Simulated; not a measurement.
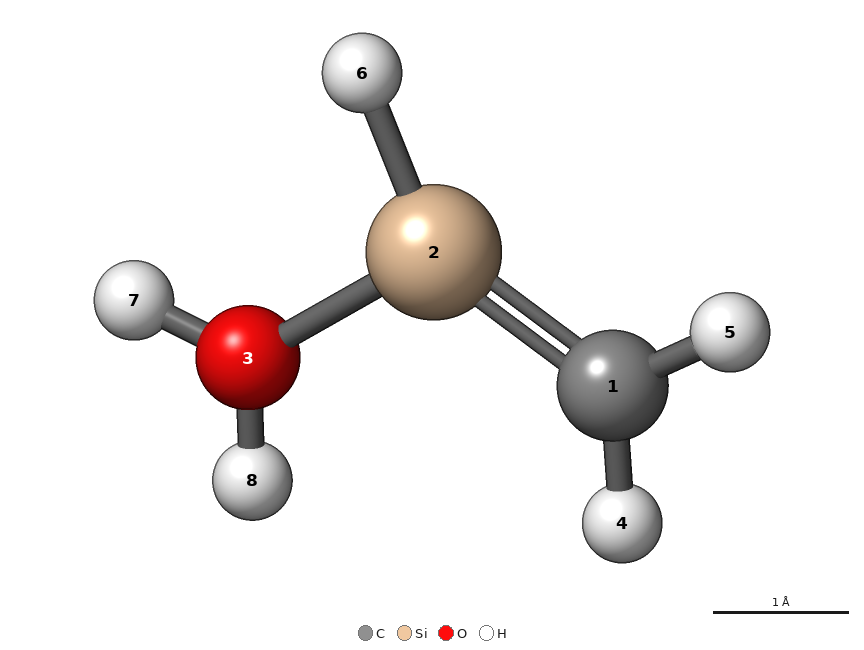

The atoms are numbered. The species has charge +1 and is a spin singlet. Computed geometry: PBE0-D4/def2-TZVP optimisation. No frequency run is at hand to confirm it as a minimum.

Give these bond angles: Si2–C1–H4, Si2–C1–H5, H4–C1–H5, C1–Si2–O3, C1–Si2–H6, O3–Si2–H6, Si2–O3–H7, Si2–O3–H8, H7–O3–H8.

| angle | degrees |
| --- | --- |
| Si2–C1–H4 | 125.3 |
| Si2–C1–H5 | 118.3 |
| H4–C1–H5 | 116.4 |
| C1–Si2–O3 | 113.8 |
| C1–Si2–H6 | 144.3 |
| O3–Si2–H6 | 101.9 |
| Si2–O3–H7 | 125.1 |
| Si2–O3–H8 | 122.8 |
| H7–O3–H8 | 112.1 |

Time and hardware: the PBE0-D4/def2-TZVP relaxation behind this (8 atoms in its input) took 6.5 s of wall time on 2 threads of AMD EPYC 9R45. The host was shared, so the time is rough. The program was a development build.
